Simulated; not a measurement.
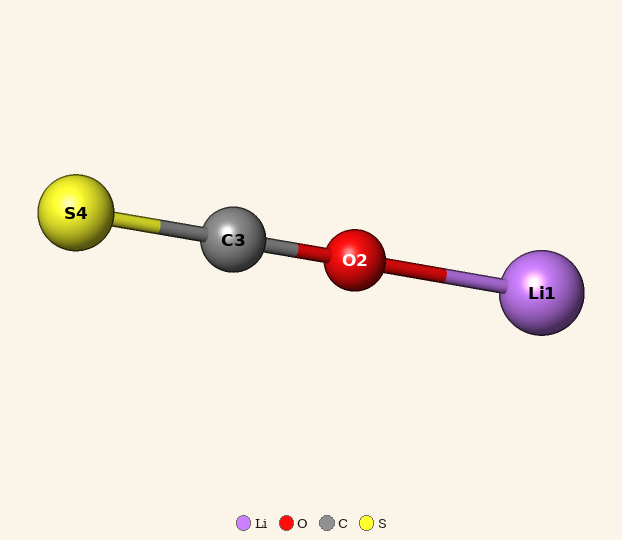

State: charge +1, singlet. Sticks follow a distance rule. Harmonic vibrations computed with RKS PBE0-D4/def2-TZVP at a stationary point of the same level.

**Is this a minimum or a saddle point?**

A minimum: no imaginary frequency, and the lowest mode lies at 93 cm⁻¹.

**How many vibrational modes are there, and where do they lie?**

7 modes: 93, 93, 467, 535, 535, 980, 2081 cm⁻¹.

Time and hardware: the PBE0-D4/def2-TZVP vibrational analysis behind this (4 atoms in its input) needed 14 s on 2 threads of Arm Neoverse V2. The host was shared, and the program was a development build.
